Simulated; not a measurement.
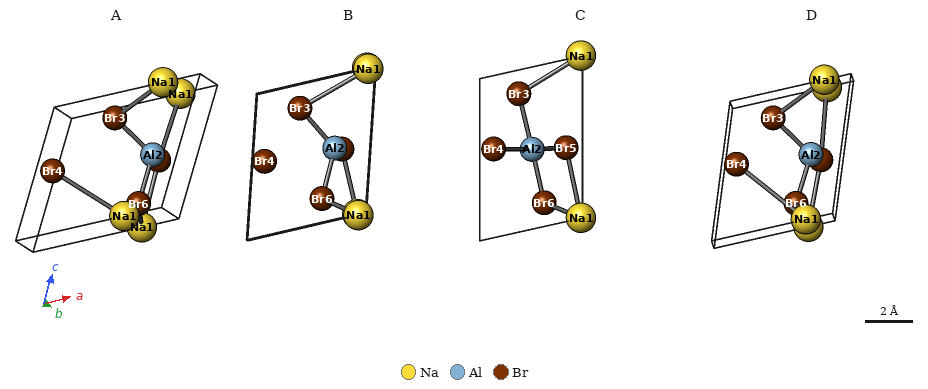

4 geometries from one relaxation of crystalline NaAlBr$_{4}$ (built on the BaSrI4-166 type type), in shuffled order. Style: ball-and-stick. Shown: the cell of the calculation, reduced to other axes, along the b axis. Lengths and directions refer to the drawn axes.

Case: shaken.

The calculation used an electronic-structure code, DFT, PBEsol, plane waves, PAW. Settings: plane-wave cutoff 420 eV; k-point mesh 4 × 4 × 4; occupations fermi dirac; smearing width 0.05 eV; no spin polarisation; cell and atoms relaxed; force threshold 0.01 eV/Å; at most 120 steps.

> Put them in the order of the run, from the start to the converged end.

C, B, D, A. They are steps 0, 7, 13, 28, at +2.035 eV per cell of the calculation, +0.266 eV per cell of the calculation, +0.138 eV per cell of the calculation relative to the last. The largest moves relative to the cell, 1.78 Å, are those of Na1 and Al2. Na1 goes along −a. By element the largest moves are Na 1.78 Å, Al 1.77 Å, Br 0.80 Å. Cell: a 5.190 → 7.376 Å (+42.1 %), b 5.225 → 6.421 Å (+22.9 %), c 7.371 → 6.412 Å (−13.0 %), α 70.3° → 70.8°, β 69.8° → 54.9°, γ 60.4° → 54.9°. Volume +27.3 %. Near-neighbour distances that change, for instance: Na1–Br3 3.206 → 6.637 Å, Na1–Br6 3.267 → 6.635 Å, Al2–Br4 3.092 → 6.358 Å, Na1–Br4 4.757 → 3.640 Å. Bonds break, among them: Na1–Br3 (3.21 → 6.64 Å), Na1–Br6 (3.27 → 6.64 Å). Bond angles that change, for instance: Br3–Al2–Br6 178.1° → 110.9°, Br3–Na1–Br6 71.9° → 128.1°, Br4–Na1–Br5 178.9° → 127.3°. Within 0.06 Å the space group is P1 at the start and I-42m at the end; at a tighter tolerance small leftover displacements or strains of the cell lower it. The energy falls by 2.035 eV per cell of the calculation in 25 accepted moves (28 points after the start). Largest force component: 0.78 eV/Å at the start, 0.002 eV/Å at the end. The pressure goes from −1.13 to 0.00 GPa. The SCF was repeated 3 times at an unchanged geometry on a basis and grid sized afresh for the cell, which shifted the energy by 67.7 meV per cell of the calculation at most.

Cost: the PBEsol relaxation behind this (6 atoms in its input) needed 2.8 min of wall time on 2 threads of Arm Neoverse V2, with a peak memory of 0.5 GiB. Command: `dft run input.yaml --threads 2 --pin off --max-ram 2211MiB --backend cpu --events-out ev --progress --plain --runs-dir out`. The host was shared, and the program was a development build.
